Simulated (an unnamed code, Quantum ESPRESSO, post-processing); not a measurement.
# Thickness dependence of 1T-ZrSe2, part 5 of 8

Wanted: polarisability and band edges of 1T-ZrSe2, layer by layer.

Quantum ESPRESSO 7.5; plane-wave DFT, LDA, GBRV ultrasoft pseudopotentials; geometry by the unnamed code with PAW datasets.

So far. Step 6 (Electrostatic potential, 1 layer): The slope in the vacuum is 0.100 eV/Å for an applied 0.10 V/Å, as it should be. Step 7 (Band structure, 1 layer: no field): Along this path the valence top lies at Γ and the conduction bottom at M.

### Step 13. Potential by pp.x, 2 layers

The input, n2.f1.pot.in:

```
&inputpp
  prefix = 'n2.f1'
  outdir = './out'
  filplot = 'n2.f1.pot.dat'
  plot_num = 11
/
```

Started as:

```sh
$ OMP_NUM_THREADS=1 mpirun -n 4 pp.x -in n2.f1.pot.in > n2.f1.pot.out
```

Read from the output:

```
slope of the potential above                                          : 0.1000 eV/Å
upper vacuum line continued to the top atoms, over the valence top    : 5.630 eV
slope of the potential below                                          : 0.09999 eV/Å
lower vacuum line continued to the bottom atoms, over the valence top : 5.812 eV
```

The slope in the vacuum is 0.100 eV/Å for an applied 0.10 V/Å, as it should be.

### Step 14. Bands along a path, 2 layers: no field

The input, n2.f0.bands.in:

```
&control
  prefix = 'n2.f0.bands'
  outdir = './out'
  pseudo_dir = './pseudo'
  calculation = 'bands'
  tefield = .true.
  dipfield = .true.
/
&system
  ibrav = 0
  nat = 6
  ntyp = 2
  ecutwfc = 40
  ecutrho = 200
  occupations = 'smearing'
  smearing = 'fd'
  degauss = 0.004
  edir = 3
  emaxpos = 0.97
  eopreg = 0.04
  eamp = 0.0
  nbnd = 28
/
&electrons
  conv_thr = 1e-07
  mixing_beta = 0.4
  electron_maxstep = 120
  mixing_mode = 'local-TF'
/
ATOMIC_SPECIES
  Se  78.9710  se_lda_v1.uspp.F.UPF
  Zr  91.2240  zr_lda_v1.uspp.F.UPF
CELL_PARAMETERS angstrom
  3.75343044688834 0.00000000000000 -0.00000000000000
  -1.87671522344417 3.25056611834328 0.00000000000000
  -0.00000000000000 0.00000000000000 27.22669233230000
ATOMIC_POSITIONS crystal
  Se  0.666666666667 0.333333333333 0.330355826593
  Zr  0.000000000000 0.000000000000 0.388852268111
  Se  0.333333333333 0.666666666667 0.447236557354
  Se  0.666666666667 0.333333333333 0.552763444312
  Zr  -0.000000000000 -0.000000000000 0.611147731549
  Se  0.333333333333 0.666666666667 0.669644172081
K_POINTS crystal_b
4
  0.0000000000 0.0000000000 0.0000000000 12
  0.5000000000 0.0000000000 0.0000000000 12
  0.3333333333 0.3333333333 0.0000000000 12
  0.0000000000 0.0000000000 0.0000000000 1
```

Started as:

```sh
$ cp -r out/n2.f0.save out/n2.f0.bands.save
$ cp out/n2.f0.xml out/n2.f0.bands.xml
$ OMP_NUM_THREADS=1 mpirun -n 4 pw.x -nk 4 -in n2.f0.bands.in > n2.f0.bands.out
```

What it wrote:

```text
[banner, memory and clock lines left out]
Program PWSCF v.7.5 starts

          URL

     Presently no symmetry can be used with electric field

     Atomic positions and unit cell read from directory:
     ./out/n2.f0.bands.save/

     G-vector sticks info

     bravais-lattice index     =            0
     lattice parameter (alat)  =       7.0930  a.u.
     unit-cell volume          =    2241.7071 (a.u.)^3
     number of atoms/cell      =            6
     number of atomic types    =            2
     number of electrons       =        48.00
     number of Kohn-Sham states=           28
     kinetic-energy cutoff     =      40.0000  Ry
     charge density cutoff     =     200.0000  Ry
     Exchange-correlation= SLA  PZ   NOGX NOGC
                           (   1   1   0   0   0   0   0)

     celldm(1)=   7.092956  celldm(2)=   0.000000  celldm(3)=   0.000000
     celldm(4)=   0.000000  celldm(5)=   0.000000  celldm(6)=   0.000000

     crystal axes: (cart. coord. in units of alat)
               a(1) = (   1.000000   0.000000  -0.000000 )
               a(2) = (  -0.500000   0.866025   0.000000 )
               a(3) = (  -0.000000   0.000000   7.253816 )

     reciprocal axes: (cart. coord. in units 2 pi/alat)
               b(1) = (  1.000000  0.577350  0.000000 )
               b(2) = ( -0.000000  1.154701 -0.000000 )
               b(3) = (  0.000000  0.000000  0.137858 )

     PseudoPot. # 1 for Se read from file:
     ./pseudo/se_lda_v1.uspp.F.UPF
     Pseudo is Ultrasoft + core correction, Zval =  6.0
     Generated by new atomic code, or converted to UPF format
     Using radial grid of  877 points,  6 beta functions with:
                l(1) =   0
                l(2) =   0
                l(3) =   1
                l(4) =   1
                l(5) =   2
                l(6) =   2
     Q(r) pseudized with  8 coefficients,  rinner =    1.300   1.300   1.300
                                                       1.300   1.300

     PseudoPot. # 2 for Zr read from file:
     ./pseudo/zr_lda_v1.uspp.F.UPF
     Pseudo is Ultrasoft + core correction, Zval = 12.0
     Generated by new atomic code, or converted to UPF format
     Using radial grid of  887 points,  6 beta functions with:
                l(1) =   0
                l(2) =   0
                l(3) =   1
                l(4) =   1
                l(5) =   2
                l(6) =   2
     Q(r) pseudized with  6 coefficients,  rinner =    1.200   1.200   1.200
                                                       1.200   1.200

     atomic species   valence    mass     pseudopotential
     Se                6.00    78.97100     Se( 1.00)
     Zr               12.00    91.22400     Zr( 1.00)

     No symmetry found

   Cartesian axes

     site n.     atom                  positions (alat units)
         1        Se     tau(   1) = (   0.5000000   0.2886751   2.3963402  )
         2        Zr     tau(   2) = (   0.0000000   0.0000000   2.8206626  )
         3        Se     tau(   3) = (  -0.0000000   0.5773503   3.2441715  )
         4        Se     tau(   4) = (   0.5000000   0.2886751   4.0096441  )
         5        Zr     tau(   5) = (   0.0000000   0.0000000   4.4331529  )
         6        Se     tau(   6) = (  -0.0000000   0.5773503   4.8574753  )

     number of k points=    37  Fermi-Dirac smearing, width (Ry)=  0.0040
                       cart. coord. in units 2pi/alat
        k(    1) = (   0.0000000   0.0000000   0.0000000), wk =   0.0540541
        k(    2) = (   0.0416667   0.0240563   0.0000000), wk =   0.0540541
        k(    3) = (   0.0833333   0.0481125   0.0000000), wk =   0.0540541
        k(    4) = (   0.1250000   0.0721688   0.0000000), wk =   0.0540541
        k(    5) = (   0.1666667   0.0962250   0.0000000), wk =   0.0540541
        k(    6) = (   0.2083333   0.1202813   0.0000000), wk =   0.0540541
        k(    7) = (   0.2500000   0.1443376   0.0000000), wk =   0.0540541
        k(    8) = (   0.2916667   0.1683938   0.0000000), wk =   0.0540541
        k(    9) = (   0.3333333   0.1924501   0.0000000), wk =   0.0540541
        k(   10) = (   0.3750000   0.2165064   0.0000000), wk =   0.0540541
        k(   11) = (   0.4166667   0.2405626   0.0000000), wk =   0.0540541
        k(   12) = (   0.4583333   0.2646189   0.0000000), wk =   0.0540541
        k(   13) = (   0.5000000   0.2886751   0.0000000), wk =   0.0540541
        k(   14) = (   0.4861111   0.3127314   0.0000000), wk =   0.0540541
        k(   15) = (   0.4722222   0.3367877   0.0000000), wk =   0.0540541
        k(   16) = (   0.4583333   0.3608439   0.0000000), wk =   0.0540541
        k(   17) = (   0.4444444   0.3849002   0.0000000), wk =   0.0540541
        k(   18) = (   0.4305556   0.4089564   0.0000000), wk =   0.0540541
        k(   19) = (   0.4166667   0.4330127   0.0000000), wk =   0.0540541
        k(   20) = (   0.4027778   0.4570690   0.0000000), wk =   0.0540541
        k(   21) = (   0.3888889   0.4811252   0.0000000), wk =   0.0540541
        k(   22) = (   0.3750000   0.5051815   0.0000000), wk =   0.0540541
        k(   23) = (   0.3611111   0.5292377   0.0000000), wk =   0.0540541
        k(   24) = (   0.3472222   0.5532940   0.0000000), wk =   0.0540541
        k(   25) = (   0.3333333   0.5773503   0.0000000), wk =   0.0540541
        k(   26) = (   0.3055556   0.5292377   0.0000000), wk =   0.0540541
        k(   27) = (   0.2777778   0.4811252   0.0000000), wk =   0.0540541
        k(   28) = (   0.2500000   0.4330127   0.0000000), wk =   0.0540541
        k(   29) = (   0.2222222   0.3849002   0.0000000), wk =   0.0540541
        k(   30) = (   0.1944444   0.3367877   0.0000000), wk =   0.0540541
        k(   31) = (   0.1666667   0.2886751   0.0000000), wk =   0.0540541
        k(   32) = (   0.1388889   0.2405626   0.0000000), wk =   0.0540541
        k(   33) = (   0.1111111   0.1924501   0.0000000), wk =   0.0540541
        k(   34) = (   0.0833333   0.1443376   0.0000000), wk =   0.0540541
        k(   35) = (   0.0555556   0.0962250   0.0000000), wk =   0.0540541
        k(   36) = (   0.0277778   0.0481125   0.0000000), wk =   0.0540541
        k(   37) = (   0.0000000   0.0000000   0.0000000), wk =   0.0540541

     Dense  grid:   106779 G-vectors     FFT dimensions: (  32,  32, 240)

     Smooth grid:    76761 G-vectors     FFT dimensions: (  30,  30, 216)

     The potential is recalculated from file :
     ./out/n2.f0.bands.save/charge-density

     negative rho (up, down):  1.209E-01 0.000E+00

     Adding external electric field

     Computed dipole along edir(3) :
        Dipole                0.0000 Ry au,          0.0001 Debye
        Dipole field          0.0000 Ry au,

[...]
-12.1824 -12.0911 -11.7738 -11.7054  -4.5401  -4.5020  -3.4071  -3.0033
    -2.5010  -2.4126  -2.4113  -2.2683  -1.7451  -1.0482  -1.0206  -0.7905
     0.4294   0.5484   2.7641   2.7659

          k = 0.4861 0.3127 0.0000 (  9620 PWs)   bands (ev):

   -49.1007 -49.1006 -27.3060 -27.3058 -27.1708 -27.1706 -27.1469 -27.1468
   -12.1792 -12.0882 -11.7743 -11.7066  -4.5311  -4.4941  -3.4081  -3.0121
    -2.4978  -2.4118  -2.4114  -2.2696  -1.7342  -1.0857  -1.0451  -0.8452
     0.4721   0.5953   2.7608   2.7627

          k = 0.4722 0.3368 0.0000 (  9580 PWs)   bands (ev):

   -49.1006 -49.1005 -27.3044 -27.3043 -27.1705 -27.1704 -27.1499 -27.1498
   -12.1697 -12.0797 -11.7757 -11.7104  -4.5044  -4.4704  -3.4114  -3.0377
    -2.4891  -2.4103  -2.4090  -2.2718  -1.7053  -1.2320  -1.0668  -0.9889
     0.5817   0.7177   2.7520   2.7543

          k = 0.4583 0.3608 0.0000 (  9586 PWs)   bands (ev):

   -49.1005 -49.1004 -27.3018 -27.3017 -27.1701 -27.1700 -27.1548 -27.1547
   -12.1542 -12.0660 -11.7781 -11.7166  -4.4602  -4.4312  -3.4171  -3.0776
    -2.4774  -2.4046  -2.4040  -2.2710  -1.6676  -1.4378  -1.1847  -1.1008
     0.7258   0.8816   2.7398   2.7432

          k = 0.4444 0.3849 0.0000 (  9596 PWs)   bands (ev):

   -49.1003 -49.1003 -27.2982 -27.2981 -27.1696 -27.1695 -27.1614 -27.1613
   -12.1332 -12.0475 -11.7814 -11.7251  -4.3991  -4.3771  -3.4253  -3.1278
    -2.4668  -2.3984  -2.3896  -2.2648  -1.6714  -1.6323  -1.4019  -1.1509
     0.8836   1.0607   2.7257   2.7327

          k = 0.4306 0.4090 0.0000 (  9586 PWs)   bands (ev):

   -49.1001 -49.1001 -27.2937 -27.2936 -27.1695 -27.1694 -27.1690 -27.1688
   -12.1076 -12.0253 -11.7856 -11.7358  -4.3220  -4.3089  -3.4362  -3.1833
    -2.4622  -2.3985  -2.3640  -2.2524  -1.9095  -1.6513  -1.5735  -1.2184
     1.0453   1.2397   2.7086   2.7249

          k = 0.4167 0.4330 0.0000 (  9609 PWs)   bands (ev):

   -49.0999 -49.0998 -27.2883 -27.2882 -27.1789 -27.1788 -27.1683 -27.1681
   -12.0783 -12.0003 -11.7904 -11.7486  -4.2300  -4.2273  -3.4490  -3.2392
    -2.4786  -2.4220  -2.3327  -2.2339  -2.1204  -1.8275  -1.5751  -1.3029
     1.2072   1.4105   2.6850   2.7179

          k = 0.4028 0.4571 0.0000 (  9601 PWs)   bands (ev):

   -49.0997 -49.0996 -27.2821 -27.2820 -27.1891 -27.1890 -27.1676 -27.1674
   -12.0465 -11.9740 -11.7958 -11.7630  -4.1338  -4.1246  -3.4631  -3.2912
    -2.5736  -2.5008  -2.3089  -2.2258  -2.2096  -1.9560  -1.5768  -1.4025
     1.3686   1.5680   2.6519   2.6902

          k = 0.3889 0.4811 0.0000 (  9611 PWs)   bands (ev):

   -49.0995 -49.0994 -27.2751 -27.2750 -27.2000 -27.1999 -27.1669 -27.1667
   -12.0137 -11.9481 -11.8015 -11.7785  -4.0296  -4.0079  -3.4773  -3.3358
    -2.7575  -2.6468  -2.2898  -2.2141  -2.1810  -2.0055  -1.5933  -1.5136
     1.5292   1.7081   2.6082   2.6094

          k = 0.3750 0.5052 0.0000 (  9619 PWs)   bands (ev):

   -49.0993 -49.0992 -27.2676 -27.2675 -27.2111 -27.2110 -27.1663 -27.1661
   -11.9816 -11.9250 -11.8071 -11.7940  -3.9168  -3.8831  -3.4911  -3.3698
    -2.9588  -2.8279  -2.2531  -2.1771  -2.1509  -2.0033  -1.6311  -1.6225
     1.6874   1.8253   2.5091   2.5605

          k = 0.3611 0.5292 0.0000 (  9639 PWs)   bands (ev):

   -49.0991 -49.0990 -27.2594 -27.2594 -27.2220 -27.2219 -27.1658 -27.1656
   -11.9521 -11.9082 -11.8121 -11.8074  -3.7985  -3.7566  -3.5052  -3.3892
    -3.1452  -3.0112  -2.2039  -2.1408  -2.1231  -1.9785  -1.7484  -1.6582
     1.8374   1.9121   2.4166   2.5051

          k = 0.3472 0.5533 0.0000 (  9645 PWs)   bands (ev):

   -49.0990 -49.0989 -27.2509 -27.2508 -27.2324 -27.2323 -27.1654 -27.1653
   -11.9276 -11.9024 -11.8156 -11.8154  -3.6813  -3.6456  -3.5269  -3.3848
    -3.2943  -3.1739  -2.1514  -2.1128  -2.1033  -1.9472  -1.8544  -1.6899
     1.9599   1.9619   2.3551   2.4412

          k = 0.3333 0.5774 0.0000 (  9651 PWs)   bands (ev):

   -49.0990 -49.0989 -27.2422 -27.2421 -27.2418 -27.2417 -27.1653 -27.1652
   -11.9101 -11.9101 -11.8171 -11.8169  -3.5933  -3.5933  -3.5742  -3.3571
    -3.3570  -3.2661  -2.1204  -2.0995  -2.0995  -1.9190  -1.9190  -1.7033
     1.9765   2.0080   2.3729   2.3729

          k = 0.3056 0.5292 0.0000 (  9627 PWs)   bands (ev):

   -49.0991 -49.0991 -27.2573 -27.2572 -27.2236 -27.2235 -27.1659 -27.1657
   -11.9510 -11.8978 -11.8202 -11.8175  -3.7620  -3.7052  -3.5279  -3.3849
    -3.1859  -3.0396  -2.2219  -2.1524  -2.1150  -1.8885  -1.8237  -1.6469
     1.9201   1.9387   2.2439   2.5615

          k = 0.2778 0.4811 0.0000 (  9607 PWs)   bands (ev):

   -49.0997 -49.0996 -27.2659 -27.2658 -27.2051 -27.2050 -27.1676 -27.1675
   -12.0086 -11.9027 -11.8463 -11.8354  -3.8569  -3.8270  -3.5387  -3.3425
    -2.9252  -2.7375  -2.3128  -2.2267  -2.1976  -1.9038  -1.6266  -1.5113
     1.8134   1.8490   2.1384   2.4563

          k = 0.2500 0.4330 0.0000 (  9595 PWs)   bands (ev):

   -49.1007 -49.1007 -27.2664 -27.2663 -27.1878 -27.1877 -27.1701 -27.1700
   -12.0821 -11.9119 -11.8975 -11.8883  -3.8421  -3.8371  -3.5640  -3.2907
    -2.7063  -2.4591  -2.3841  -2.2435  -2.2320  -1.9689  -1.4034  -1.3308
     1.7205   1.7306   2.0450   2.3526

          k = 0.2222 0.3849 0.0000 (  9583 PWs)   bands (ev):

   -49.1022 -49.1021 -27.2585 -27.2584 -27.1793 -27.1792 -27.1663 -27.1662
   -12.1809 -11.9808 -11.9593 -11.9191  -3.7505  -3.7426  -3.5421  -3.2543
    -2.7235  -2.3545  -2.2966  -2.1563  -2.1061  -2.0144  -1.1747  -1.1190
     1.5804   1.6529   1.9507   2.2488

          k = 0.1944 0.3368 0.0000 (  9573 PWs)   bands (ev):

   -49.1040 -49.1039 -27.2426 -27.2425 -27.1838 -27.1837 -27.1523 -27.1523
   -12.3108 -12.1051 -12.0156 -11.9244  -3.7330  -3.5549  -3.3479  -3.2186
    -2.9072  -2.3700  -2.2078  -1.9965  -1.8949  -1.8801  -0.9643  -0.8857
     1.4644   1.5752   1.8678   2.1341

          k = 0.1667 0.2887 0.0000 (  9577 PWs)   bands (ev):

   -49.1061 -49.1060 -27.2204 -27.2203 -27.1906 -27.1904 -27.1389 -27.1388
   -12.4634 -12.2504 -12.0612 -11.9268  -3.7674  -3.3869  -3.2150  -3.1054
    -2.8699  -2.4866  -2.0944  -1.8826  -1.6239  -1.6143  -0.8054  -0.6471
     1.3958   1.5141   1.8135   2.0102

          k = 0.1389 0.2406 0.0000 (  9531 PWs)   bands (ev):

   -49.1082 -49.1082 -27.1980 -27.1978 -27.1940 -27.1939 -27.1273 -27.1272
   -12.6228 -12.4027 -12.0977 -11.9272  -3.8651  -3.3575  -3.2435  -2.9190
    -2.5122  -2.4754  -1.9905  -1.7958  -1.3059  -1.2801  -0.7358  -0.4332
     1.3743   1.4794   1.7851   1.8888

          k = 0.1111 0.1925 0.0000 (  9549 PWs)   bands (ev):

   -49.1104 -49.1103 -27.2052 -27.2049 -27.1663 -27.1662 -27.1178 -27.1177
   -12.7740 -12.5483 -12.1269 -11.9262  -4.0266  -3.4206  -3.1574  -2.8087
    -2.3285  -2.3010  -1.6872  -1.6025  -0.9590  -0.9118  -0.7788  -0.2837
     1.3812   1.4619   1.7369   1.7705

          k = 0.0833 0.1443 0.0000 (  9545 PWs)   bands (ev):

   -49.1122 -49.1121 -27.2116 -27.2114 -27.1405 -27.1404 -27.1104 -27.1104
   -12.9044 -12.6749 -12.1496 -11.9246  -4.1949  -3.5279  -2.9733  -2.6884
    -2.2927  -2.2759  -1.1948  -1.1784  -0.9134  -0.6029  -0.5359  -0.2264
     1.3930   1.4406   1.6164   1.6340

          k = 0.0556 0.0962 0.0000 (  9541 PWs)   bands (ev):

   -49.1137 -49.1136 -27.2167 -27.2164 -27.1195 -27.1195 -27.1052 -27.1051
   -13.0045 -12.7726 -12.1659 -11.9232  -4.3316  -3.6312  -2.7295  -2.5460
    -2.3293  -2.2953  -1.1971  -0.6878  -0.5529  -0.2697  -0.2525  -0.1747
     1.3826   1.3912   1.4395   1.4647

          k = 0.0278 0.0481 0.0000 (  9541 PWs)   bands (ev):

   -49.1146 -49.1145 -27.2200 -27.2197 -27.1059 -27.1058 -27.1021 -27.1020
   -13.0673 -12.8341 -12.1759 -11.9222  -4.4191  -3.7018  -2.4737  -2.4242
    -2.3616  -2.3231  -1.4519  -0.3853  -0.1267  -0.0566   0.0077   0.1021
     1.2692   1.2826   1.2990   1.3068

          k = 0.0000 0.0000 0.0000 (  9541 PWs)   bands (ev):

   -49.1149 -49.1148 -27.2211 -27.2208 -27.1011 -27.1011 -27.1010 -27.1010
   -13.0887 -12.8551 -12.1792 -11.9218  -4.4491  -3.7266  -2.3744  -2.3744
    -2.3351  -2.3351  -1.5923  -0.3936   0.0889   0.0889   0.2172   0.2172
     1.1950   1.1950   1.2148   1.2148

     XML data file, pseudopotentials, collected wavefunctions

```

Numbers from this step:

```
dipole along the normal              : 2.08e-5 e·Å
valence top, on the run's zero       : 0.2172 eV
conduction bottom, on the run's zero : 0.4294 eV
gap by band count                    : 0.2122 eV
```

Band numbers count within the set of bands kept for display. The electronic bands at the labelled points (eV, zero at the highest filled level of the SCF mesh; v1 is the highest filled band, c1 the lowest empty one):

| point | v4 | v3 | v2 | v1 | c1 | c2 | c3 | c4 |
| --- | --- | --- | --- | --- | --- | --- | --- | --- |
| Γ | -0.13 | -0.13 | 0.00 | 0.00 | 0.98 | 0.98 | 1.00 | 1.00 |
| M | -1.96 | -1.27 | -1.24 | -1.01 | 0.21 | 0.33 | 2.55 | 2.55 |
| K | -2.32 | -2.14 | -2.14 | -1.92 | 1.76 | 1.79 | 2.16 | 2.16 |
| Γ | -0.13 | -0.13 | 0.00 | 0.00 | 0.98 | 0.98 | 1.00 | 1.00 |

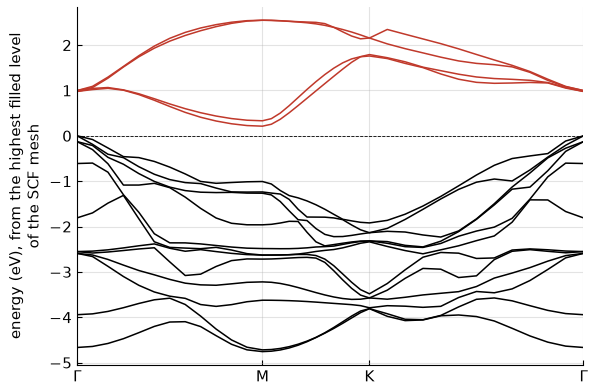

Electronic bands along the path; lines of filled and empty bands in two colours.

Along this path the valence top lies at Γ and the conduction bottom at M.

### Step 15. Polarisability from the dipole between 0 and 0.1 V/A, 2 layers

Numbers from this step:

```
polarisability a cell      : 10.73 Å³
sheet polarisability 4πα/A : 11.05 Å
```

Table of change of the potential energy, second field less first by z:

| z (Å) | change of the potential energy, second field less first (eV) |
| --- | --- |
| 0 | -0.404 |
| 2 | -0.608 |
| 4 | -0.408 |
| 6 | -0.208 |
| 8 | -0.0406 |
| 10 | -0.0167 |
| 12 | -0.0100 |
| 14 | 0.00479 |
| 16 | 0.0118 |
| 18 | 0.0168 |
| 20 | 0.0936 |
| 22 | 0.287 |
| 24 | 0.486 |
| 26 | 0.686 |

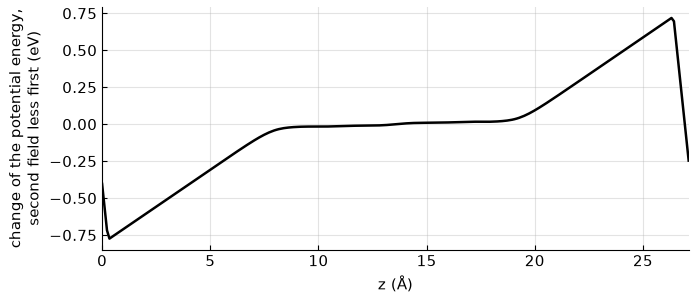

Change of the potential energy, second field less first against z.

(Continued in part 6 of 8.)

[Logs are printed without paths, hosts, clocks, repeated set-up lines and the standing remarks that a program may print on its own settings, such as how far it seeks lower states.]

[Hosts, paths, dates, database ids (printed as entryN), source tags and the programs' standing remarks are cut or masked in the printed files.]

[Maps of the electrostatic potential energy from the unnamed code leave out the sawtooth potential of an applied field or a dipole correction, so their vacuum need not be flat; planar profiles and work functions include it.]
